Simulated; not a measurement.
**Run report: BH5O, geometry relaxation**

- system: BH5O
- method: RKS r2SCAN/def2-SVP

The input holds or restrains some coordinates. It belongs to a series of runs on one base structure; here: pulled along the bonds that form and break, towards end B. Figures and captions count atoms from 1; the log counts them from 0 in places.

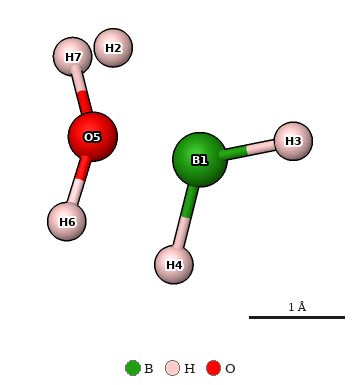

*The input geometry (ball-and-stick view, seen at a tilt; atoms are numbered from 1 in the order of the input).*

Input:
```yaml
crystal:
  periodic: [false, false, false]
  atoms:
    - { symbol: B, position_ang: [0.0, 0.0, 0.0] }
    - { symbol: H, position_ang: [0.0, 0.0, 1.54] }
    - { symbol: H, position_ang: [1.0305, 0.0, -0.595] }
    - { symbol: H, position_ang: [-1.0305, 0.0, -0.595] }
    - { symbol: O, position_ang: [0.0715, -1.6212, 0.5392] }
    - { symbol: H, position_ang: [-0.475, -2.2058, -0.077] }
    - { symbol: H, position_ang: [0.0379, -0.8605, 1.537] }
basis:
  gaussian: { orbitals: def2-SVP }
hamiltonian:
  xc: r2scan
relax:
  f_tol: 0.15
  max_steps: 25
  restrain:
    - { distance: [0, 4], at: 1.41, k: 30.0 }
    - { distance: [6, 1], at: 0.66, k: 30.0 }
    - { distance: [0, 1], at: 2.39, k: 30.0 }
    - { distance: [6, 4], at: 2.21, k: 30.0 }
```

Machine: 1 thread of Arm Neoverse V1, 24 GiB of memory available, shared host.

Command:
```bash
dft run input.yaml --threads 1 --pin off --max-ram 2048MiB --backend cpu --events-out ev --progress --plain --runs-dir out
```

Log:
```
The last accepted step is kept in [file] (removed where the run ends without a failure and the disk answers)
Engine: dft, aarch64-unknown-linux-gnu
Functional definition: r2SCAN
  parameter k0 = 0.174
  parameter k1 = 0.065
  parameter a1 = 4.9479
  exchange = r2scan_x(k0 = k0, k1 = k1, a1 = a1)
  correlation = r2scan_c
587 factors; their error is unknown
mean field evaluation 1: about -2794.0163 eV, gradient 4.4e1 eV
mean field evaluation 2: about -2776.4995 eV, gradient 1.0e2 eV
mean field evaluation 4: about -2797.5666 eV, gradient 4.6e0 eV
mean field evaluation 8: about -2797.6447 eV, gradient 3.1e-2 eV
mean field evaluation 16: about -2797.6277 eV, gradient 2.6e-5 eV
mean field -2797.62767790 eV, -102.8109208626 hartree, gradient 2.6e-5 eV, S^2 0.000000; 0 other end points of the search recorded, 0 dependent functions left out
the calculation of the forces begins
reference -2797.62768603 eV, -102.8109211616 hartree; 9, 9 occupied and 44, 44 virtual orbitals, 587 factors
relax step   1: F+E_penalty+E_count = -2797.62767790 eV  Δ(F+E_penalty+E_count) = +0.000e0 eV  max|allowed force component| = 4.336e0 eV/Å  E_restraint = 26.47177925 eV  max|allowed force component, restraints' pulls added| = 2.771e1 eV/Å  Δτ_max = 0.0000 Å  (24 SCF iters, accepted)
  distance B 0 - O 4 = 1.7100 Å
  distance H 6 - H 1 = 0.8613 Å
  distance B 0 - H 1 = 1.5400 Å
  distance H 6 - O 4 = 1.2551 Å
these checks for a lower state are left out or cut short: starts, cluster_reference, orbital_swaps, neighbouring_geometries, increment
587 factors; their error is unknown
mean field -2798.35860554 eV, -102.8377819579 hartree, gradient 1.9e-5 eV, S^2 0.000000; 0 other end points of the search recorded, 0 dependent functions left out
the calculation of the forces begins
reference -2798.35861380 eV, -102.8377822616 hartree; 9, 9 occupied and 44, 44 virtual orbitals, 587 factors
relax step   2: F+E_penalty+E_count = -2798.35860554 eV  Δ(F+E_penalty+E_count) = -7.309e-1 eV  max|allowed force component| = 6.215e0 eV/Å  E_restraint = 11.25051365 eV  max|allowed force component, restraints' pulls added| = 1.893e1 eV/Å  Δτ_max = 0.1985 Å  (30 SCF iters, accepted)
  distance B 0 - O 4 = 1.6177 Å
  distance H 6 - H 1 = 0.7765 Å
  distance B 0 - H 1 = 1.8681 Å
  distance H 6 - O 4 = 1.5612 Å
these checks for a lower state are left out or cut short: starts, cluster_reference, orbital_swaps, neighbouring_geometries, increment
587 factors; their error is unknown
mean field evaluation 32: about -2799.6558 eV, gradient 9.0e-6 eV
mean field -2799.65584270 eV, -102.8854545445 hartree, gradient 9.0e-6 eV, S^2 0.000000; 0 other end points of the search recorded, 0 dependent functions left out
the calculation of the forces begins
reference -2799.65585089 eV, -102.8854548452 hartree; 9, 9 occupied and 44, 44 virtual orbitals, 587 factors
relax step   3: F+E_penalty+E_count = -2799.65584270 eV  Δ(F+E_penalty+E_count) = -1.297e0 eV  max|allowed force component| = 5.015e0 eV/Å  E_restraint = 2.65603257 eV  max|allowed force component, restraints' pulls added| = 1.000e1 eV/Å  Δτ_max = 0.1950 Å  (30 SCF iters, accepted)
  distance B 0 - O 4 = 1.4770 Å
  distance H 6 - H 1 = 0.6939 Å
  distance B 0 - H 1 = 2.1454 Å
  distance H 6 - O 4 = 1.8759 Å
these checks for a lower state are left out or cut short: starts, cluster_reference, orbital_swaps, neighbouring_geometries, increment
587 factors; their error is unknown
mean field -2800.54333843 eV, -102.9180694110 hartree, gradient 2.5e-5 eV, S^2 0.000000; 0 other end points of the search recorded, 0 dependent functions left out
the calculation of the forces begins
reference -2800.54334691 eV, -102.9180697224 hartree; 9, 9 occupied and 44, 44 virtual orbitals, 587 factors
relax step   4: F+E_penalty+E_count = -2800.54333843 eV  Δ(F+E_penalty+E_count) = -8.875e-1 eV  max|allowed force component| = 2.199e0 eV/Å  E_restraint = 0.11756438 eV  max|allowed force component, restraints' pulls added| = 4.551e0 eV/Å  Δτ_max = 0.1945 Å  (30 SCF iters, accepted)
  distance B 0 - O 4 = 1.3431 Å
  distance H 6 - H 1 = 0.7086 Å
  distance B 0 - H 1 = 2.3907 Å
  distance H 6 - O 4 = 2.1783 Å
these checks for a lower state are left out or cut short: starts, cluster_reference, orbital_swaps, neighbouring_geometries, increment
587 factors; their error is unknown
mean field -2800.75175551 eV, -102.9257285972 hartree, gradient 1.4e-5 eV, S^2 0.000000; 0 other end points of the search recorded, 0 dependent functions left out
the calculation of the forces begins
reference -2800.75176384 eV, -102.9257289035 hartree; 9, 9 occupied and 44, 44 virtual orbitals, 587 factors
relax step   5: F+E_penalty+E_count = -2800.75175551 eV  Δ(F+E_penalty+E_count) = -2.084e-1 eV  max|allowed force component| = 1.223e0 eV/Å  E_restraint = 0.10053752 eV  max|allowed force component, restraints' pulls added| = 1.941e0 eV/Å  Δτ_max = 0.1996 Å  (31 SCF iters, accepted)
  distance B 0 - O 4 = 1.3664 Å
  distance H 6 - H 1 = 0.7280 Å
  distance B 0 - H 1 = 2.3874 Å
  distance H 6 - O 4 = 2.1968 Å
these checks for a lower state are left out or cut short: starts, cluster_reference, orbital_swaps, neighbouring_geometries, increment
587 factors; their error is unknown
mean field -2800.76881742 eV, -102.9263556110 hartree, gradient 1.6e-5 eV, S^2 0.000000; 0 other end points of the search recorded, 0 dependent functions left out
the calculation of the forces begins
reference -2800.76882573 eV, -102.9263559162 hartree; 9, 9 occupied and 44, 44 virtual orbitals, 587 factors
relax step   6: F+E_penalty+E_count = -2800.76881742 eV  Δ(F+E_penalty+E_count) = -1.706e-2 eV  max|allowed force component| = 1.414e0 eV/Å  E_restraint = 0.07881357 eV  max|allowed force component, restraints' pulls added| = 8.050e-1 eV/Å  Δτ_max = 0.0789 Å  (26 SCF iters, accepted)
  distance B 0 - O 4 = 1.3769 Å
  distance H 6 - H 1 = 0.7235 Å
  distance B 0 - H 1 = 2.3866 Å
  distance H 6 - O 4 = 2.2207 Å
these checks for a lower state are left out or cut short: starts, cluster_reference, orbital_swaps, neighbouring_geometries, increment
587 factors; their error is unknown
mean field -2800.76817963 eV, -102.9263321727 hartree, gradient 1.4e-5 eV, S^2 0.000000; 0 other end points of the search recorded, 0 dependent functions left out
the calculation of the forces begins
reference -2800.76818792 eV, -102.9263324771 hartree; 9, 9 occupied and 44, 44 virtual orbitals, 587 factors
relax step   7: F+E_penalty+E_count = -2800.76817963 eV  Δ(F+E_penalty+E_count) = +6.378e-4 eV  max|allowed force component| = 1.726e0 eV/Å  E_restraint = 0.06402271 eV  max|allowed force component, restraints' pulls added| = 1.513e-1 eV/Å  Δτ_max = 0.0260 Å  (26 SCF iters, accepted)
  distance B 0 - O 4 = 1.3801 Å
  distance H 6 - H 1 = 0.7163 Å
  distance B 0 - H 1 = 2.3965 Å
  distance H 6 - O 4 = 2.2230 Å
these checks for a lower state are left out or cut short: starts, cluster_reference, orbital_swaps, neighbouring_geometries, increment
587 factors; their error is unknown
mean field evaluation 64: about -2800.7812 eV, gradient 2.2e-3 eV
mean field -2800.76900733 eV, -102.9263625900 hartree, gradient 1.4e-5 eV, S^2 0.000000; 0 other end points of the search recorded, 0 dependent functions left out
the calculation of the forces begins
reference -2800.76901563 eV, -102.9263628948 hartree; 9, 9 occupied and 44, 44 virtual orbitals, 587 factors
relax step   8: F+E_penalty+E_count = -2800.76900733 eV  Δ(F+E_penalty+E_count) = -8.277e-4 eV  max|allowed force component| = 1.719e0 eV/Å  E_restraint = 0.06483472 eV  max|allowed force component, restraints' pulls added| = 1.258e-1 eV/Å  Δτ_max = 0.0155 Å  (27 SCF iters, accepted)
```

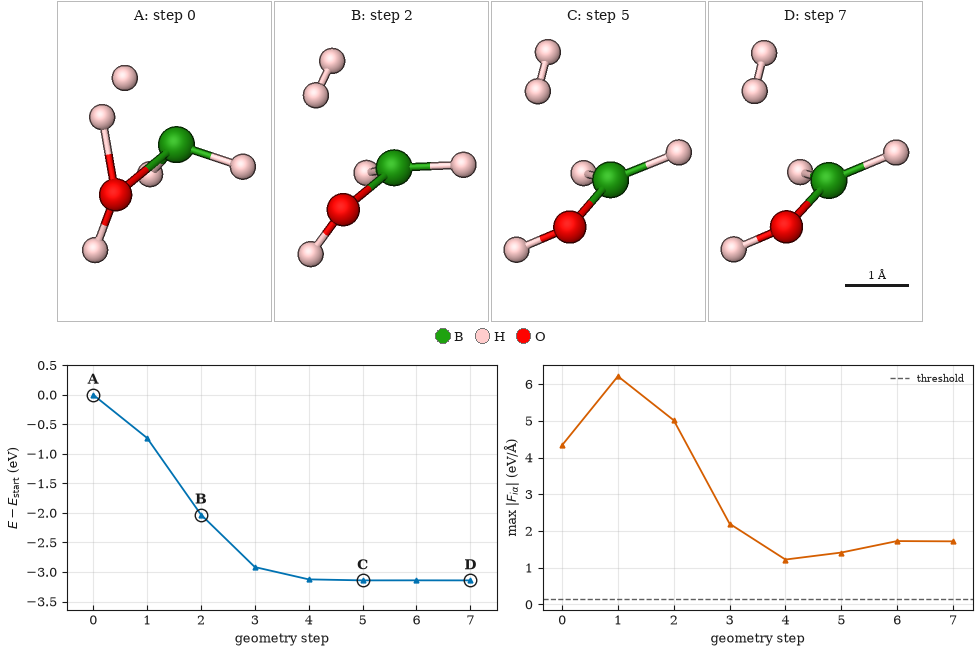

*Frames of the restrained relaxation (ball-and-stick view, seen at a tilt) above the curves, on which the letters mark them (the first geometry is step 0 here and step 1 in the log).*

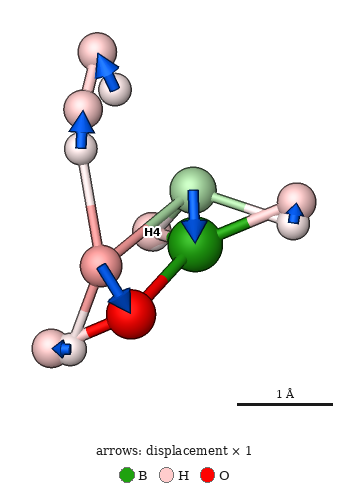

*Start (faint) and end (solid) with the displacements as blue arrows, at true length (ball-and-stick view, seen at a tilt). The two geometries are laid on each other by the best rigid fit.*

O5 moves most after the best rigid fit: 0.61 Å. Largest moves by element: O 0.61 Å, B 0.58 Å, H 0.45 Å. Distances before and after: O5–H7 1.255 → 2.223 Å, B1–O5 1.710 → 1.379 Å, H2–H7 0.861 → 0.716 Å, O5–H6 1.010 → 0.966 Å. Among the angles that change: H4–B1–O5 101.2° → 120.6°, H3–B1–O5 97.0° → 116.2°, B1–O5–H6 109.5° → 113.4°. Over 7 geometry steps the energy falls by 3.141 eV. The largest force component goes from 4.3 to 1.7 eV/Å. (Atoms are counted from 1 in the order of the input.)

```
  distance B 0 - O 4 = 1.3793 Å
  distance H 6 - H 1 = 0.7163 Å
  distance B 0 - H 1 = 2.3965 Å
  distance H 6 - O 4 = 2.2229 Å
587 factors; their error is unknown
mean field -2800.76900733 eV, -102.9263625900 hartree, gradient 1.4e-5 eV, S^2 0.000000; 1 other end points of the search recorded, 0 dependent functions left out
the calculation of the forces begins
reference -2800.76901563 eV, -102.9263628948 hartree; 9, 9 occupied and 44, 44 virtual orbitals, 587 factors
Total energy: -2800.76901563 eV, -102.9263628948 hartree
Atom 0 at     0.050561    -0.446203    -0.355248 Å, force     0.000500    -1.065307     0.081387 eV/Å
Atom 1 at    -0.041686     0.136323     1.967498 Å, force    -0.271530     1.718729     0.594245 eV/Å
Atom 2 at     1.069894     0.185689    -0.450538 Å, force     0.040865     0.033218    -0.019215 eV/Å
Atom 3 at    -1.044735     0.027904    -0.563967 Å, force     0.004682     0.030986    -0.007901 eV/Å
Atom 4 at     0.188584    -1.783196    -0.045575 Å, force    -0.019563     0.660720    -0.523489 eV/Å
Atom 5 at    -0.652922    -2.255747    -0.004172 Å, force     0.005584     0.073236    -0.022985 eV/Å
Atom 6 at     0.064703    -0.552269     1.801203 Å, force     0.239462    -1.451582    -0.102042 eV/Å
Dipole moment:    -0.303235    -0.152867     0.057803 e Å
```

Trajectory as extended XYZ (Å, eV, eV/Å), 8 frames, from step=1 to step=8:
```
7
Properties=species:S:1:pos:R:3:forces:R:3 step=1 energy=-2797.62768
B     0.0000    0.0000    0.0000    0.4864  -4.3358   1.5469
H     0.0000    0.0000    1.5400    0.0659   3.7430  -0.3785
H     1.0305    0.0000   -0.5950    0.5682   1.4914   0.2135
H    -1.0305    0.0000   -0.5950   -0.7024   1.2470   0.4239
O     0.0715   -1.6212    0.5392   -0.5954  -1.4302  -2.1035
H    -0.4750   -2.2058   -0.0770    0.8268   0.8229   1.6488
H     0.0379   -0.8605    1.5370   -0.6495  -1.5384  -1.3512
7
Properties=species:S:1:pos:R:3:forces:R:3 step=2 energy=-2798.35861
B     0.0065   -0.1219   -0.1255    0.0188  -6.2145   0.7285
H     0.0022    0.0263    1.7368    0.0673   1.8060   0.6247
H     1.0549    0.0205   -0.6095    1.0469   1.7061   0.2426
H    -1.0535    0.0162   -0.6041   -0.9005   1.3228   0.2094
O     0.0886   -1.6534    0.3889    0.5042   1.6185  -1.1346
H    -0.4916   -2.2295   -0.0950   -0.6605  -0.3764  -0.4438
H     0.0274   -0.7457    1.6575   -0.0762   0.1375  -0.2267
7
Properties=species:S:1:pos:R:3:forces:R:3 step=3 energy=-2799.65584
B     0.0068   -0.2769   -0.2438    0.2529  -5.0149   0.1095
H     0.0025    0.0555    1.8758   -0.0767   3.3303   0.8945
H     1.0738    0.0469   -0.6041    0.6414   1.3948   0.3479
H    -1.0699    0.0353   -0.6016   -0.6247   0.8706   0.0313
O     0.1157   -1.6675    0.2418    1.3718   2.7005  -0.9901
H    -0.5172   -2.2463   -0.1238   -1.6493  -0.9617  -0.4661
H     0.0228   -0.6345    1.8049    0.0845  -2.3196   0.0730
7
Properties=species:S:1:pos:R:3:forces:R:3 step=4 energy=-2800.54334
B     0.0278   -0.4260   -0.3669   -0.0894   0.3618  -0.4189
H    -0.0001    0.1205    1.9603   -0.0653   2.1592   0.3488
H     1.0968    0.1088   -0.5748   -0.2797   0.5009   0.1794
H    -1.0945    0.0554   -0.5967    0.6204  -0.2139  -0.0061
O     0.1885   -1.6813    0.0829   -1.4135  -2.1988  -1.1297
H    -0.5973   -2.2770   -0.1144    1.1891   1.1301   0.7783
H     0.0133   -0.5879    1.9588    0.0383  -1.7394   0.2483
7
Properties=species:S:1:pos:R:3:forces:R:3 step=5 energy=-2800.75176
B     0.0331   -0.4680   -0.3421    0.2779  -0.3894   0.2483
H     0.0210    0.1790    1.9559   -0.0780   1.2228   0.4841
H     1.0463    0.1758   -0.3937    0.0790   0.1098  -0.0993
H    -1.0518    0.0228   -0.5491   -0.0978  -0.0857  -0.1389
O     0.1968   -1.7845   -0.0147   -1.2086  -0.4557  -0.7881
H    -0.6549   -2.2856   -0.0872    0.9992   0.5502   0.2323
H     0.0440   -0.5271    1.7801    0.0283  -0.9520   0.0618
7
Properties=species:S:1:pos:R:3:forces:R:3 step=6 energy=-2800.76882
B     0.0430   -0.4506   -0.3320    0.2760  -0.7898  -0.2953
H    -0.0243    0.1439    1.9784   -0.1868   1.4135   0.5371
H     1.0651    0.1875   -0.4462   -0.0968  -0.0089   0.0838
H    -1.0484    0.0238   -0.5803    0.0441  -0.0503   0.1386
O     0.2024   -1.7881   -0.0466   -0.8991   0.2682  -0.3852
H    -0.6617   -2.2539   -0.0153    0.7140   0.3228  -0.0250
H     0.0584   -0.5501    1.7914    0.1486  -1.1556  -0.0539
7
Properties=species:S:1:pos:R:3:forces:R:3 step=7 energy=-2800.76818
B     0.0523   -0.4492   -0.3562    0.0062  -1.0669   0.1190
H    -0.0419    0.1365    1.9657   -0.2748   1.7261   0.5795
H     1.0668    0.1857   -0.4535    0.0899   0.0629  -0.0221
H    -1.0451    0.0211   -0.5629    0.0059   0.0235  -0.0223
O     0.1930   -1.7849   -0.0390   -0.0788   0.7171  -0.5810
H    -0.6567   -2.2430   -0.0122    0.0093  -0.0079   0.0145
H     0.0660   -0.5537    1.8074    0.2422  -1.4547  -0.0875
7
Properties=species:S:1:pos:R:3:forces:R:3 step=8 energy=-2800.76901
B     0.0506   -0.4462   -0.3552    0.0005  -1.0653   0.0814
H    -0.0417    0.1363    1.9675   -0.2715   1.7187   0.5942
H     1.0699    0.1857   -0.4505    0.0409   0.0332  -0.0192
H    -1.0447    0.0279   -0.5640    0.0047   0.0310  -0.0079
O     0.1886   -1.7832   -0.0456   -0.0196   0.6607  -0.5235
H    -0.6529   -2.2557   -0.0042    0.0056   0.0732  -0.0230
H     0.0647   -0.5523    1.8012    0.2395  -1.4516  -0.1020
```

Summary:

| quantity | value |
| --- | --- |
| outcome | converged under the restraints of the input |
| total energy | −2800.7690 eV |
| mean-field energy | −2800.7690 eV |
| largest force (length of the vector) at the end, held atoms and coordinates included | 1.839 eV/Å |
| wall time | 15 s |
| peak memory | 0.11 GiB |
